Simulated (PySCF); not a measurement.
**CH5NSi: excited-state calculation**

- system: CH5NSi
- method: NEVPT2/STO-6G, RHF (PySCF 2.14.0)

The geometry comes from this level: embedded from SMILES, force field.

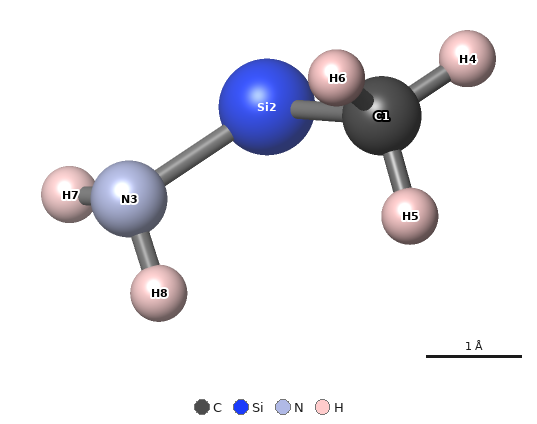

Figure 1. The structure (ball-and-stick view, seen at a tilt; atoms are numbered from 1 in the order of the input).

### Input (job.py)
```python
import numpy
from pyscf import gto, mcscf, mrpt
from rdkit import Chem
from rdkit.Chem import AllChem

rd = Chem.AddHs(Chem.MolFromSmiles('C[Si]N'))
AllChem.EmbedMolecule(rd, randomSeed=99)
AllChem.UFFOptimizeMolecule(rd)
xyz = rd.GetConformer().GetPositions()
geom = [(a.GetSymbol(), tuple(x)) for a, x in zip(rd.GetAtoms(), xyz)]
for s, x in geom:
    print('%-2s %12.6f %12.6f %12.6f' % (s, *x))

mol = gto.Mole()
mol.atom = geom
mol.cart = True
mol.symmetry = True
mol.charge = 0
mol.spin = 0
mol.basis = 'sto-6g'
mol.max_memory = 1860
mol.verbose = 3
mol.build()

myscf = mol.RHF()
myscf = myscf.density_fit(auxbasis='cc-pvqz-jkfit')
myscf.kernel()

cas = mcscf.CASSCF(myscf, 10, 10)
cas.fix_spin_(ss=0.0)
cas = cas.state_average_([1 / 3] * 3)
cas.kernel()
ci2 = mcscf.CASCI(myscf, cas.ncas, cas.nelecas)
ci2.fix_spin_(ss=0.0)
ci2.fcisolver.nroots = 3
ci2.kernel(cas.mo_coeff)
states = [ci2.e_tot[i] + mrpt.NEVPT(ci2, root=i).kernel() for i in range(3)]
energy = states[0]
print(f'total energy: {energy:.8f} hartree')

roots = (numpy.array(states[1:]) - states[0]) * 27.211386
print('state  energy (Eh)  excitation (eV)')
for i, e in enumerate(states):
    print('%3d %16.8f %9.4f' % (i, e, (e - states[0]) * 27.211386))
```

Hardware: 1 thread of Arm Neoverse V1, 24 GiB of memory available, shared host.

Command:
```bash
OMP_NUM_THREADS=1 python job.py
```

### What the program printed
```
[17:44:42] UFFTYPER: Unrecognized charge state for atom: 1
[17:44:42] UFFTYPER: Unrecognized charge state for atom: 1
C     -1.295949     0.164101    -0.008314
Si     0.276097     0.011229     0.986996
N      1.686347     0.070393    -0.111899
H     -2.170148     0.128348     0.673671
H     -1.357607    -0.673640    -0.733000
H     -1.293894     1.128299    -0.556997
H      2.535230    -0.061598     0.481939
H      1.619924    -0.767131    -0.732395
converged SCF energy = -382.805436891077
CASSCF energy = -382.755503750276
CASCI E = -382.755503750276  E(CI) = -18.6525298583096  S^2 = 0.0000000
CASCI state-averaged energy = -382.755503750276
CASCI energy for each state
  State 0 weight 0.333333  E = -382.886495394536 S^2 = 0.0000000
  State 1 weight 0.333333  E = -382.755174981055 S^2 = 0.0000000
  State 2 weight 0.333333  E = -382.624840875235 S^2 = 0.0000000

WARN: Mulitple states found in CASCI solver. First state is used to compute the Fock matrix and natural orbitals in active space.

CASCI state   0  E = -382.886495394981  E(CI) = -18.7835215030149  S^2 = 0.0000000
CASCI state   1  E = -382.755174980850  E(CI) = -18.6522010888837  S^2 = 0.0000000
CASCI state   2  E = -382.624840884078  E(CI) = -18.5218669921123  S^2 = 0.0000000
Sr    (-1)',   E = -0.00133720415131
Si    (+1)',   E = -0.00931235569737
Sijrs (0)  ,   E = -0.03789956207152
Sijr  (+1) ,   E = -0.00476952078721
Srsi  (-1) ,   E = -0.00142143893759
Srs   (-2) ,   E = -0.00088683391875
Sij   (+2) ,   E = -0.00480925485363
Sir   (0)' ,   E = -0.01802224657590
Nevpt2 Energy = -0.078458416993286
Sr    (-1)',   E = -0.00127345099903
Si    (+1)',   E = -0.00811912702451
Sijrs (0)  ,   E = -0.03794310761109
Sijr  (+1) ,   E = -0.00456138967661
Srsi  (-1) ,   E = -0.00151653845103
Srs   (-2) ,   E = -0.00078846137298
Sij   (+2) ,   E = -0.00426643040049
Sir   (0)' ,   E = -0.01787052207380
Nevpt2 Energy = -0.076339027609542
Sr    (-1)',   E = -0.00143237315009
Si    (+1)',   E = -0.01069222449988
Sijrs (0)  ,   E = -0.03794841778602
Sijr  (+1) ,   E = -0.00435934900948
Srsi  (-1) ,   E = -0.00151487031878
Srs   (-2) ,   E = -0.00061311790068
Sij   (+2) ,   E = -0.00421341046667
Sir   (0)' ,   E = -0.02025263331261
Nevpt2 Energy = -0.081026396444194
total energy: -382.96495381 hartree
state  energy (Eh)  excitation (eV)
  0    -382.96495381    0.0000
  1    -382.83151401    3.6311
  2    -382.70586728    7.0501
```

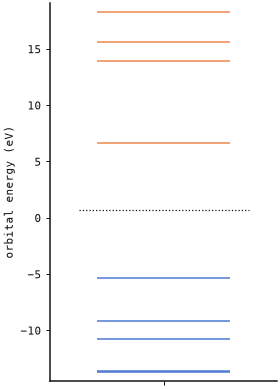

Figure 2. Orbital energies near the frontier (SCF reference); the dotted line parts filled from empty levels, and levels within 0.02 eV of each other stand side by side. Highest filled −5.32 eV, lowest empty 6.62 eV, 11.94 eV apart.

### Summary

| quantity | value |
| --- | --- |
| outcome | converged |
| total energy | −382.964954 hartree |
| SCF energy | −382.805437 hartree |
| correlation energy | −0.159517 hartree |
| basis functions | 24 |
| HOMO of the SCF reference | −5.32 eV |
| LUMO of the SCF reference | 6.62 eV |
| wall time | 3.8 min |
| peak memory | 0.22 GiB |
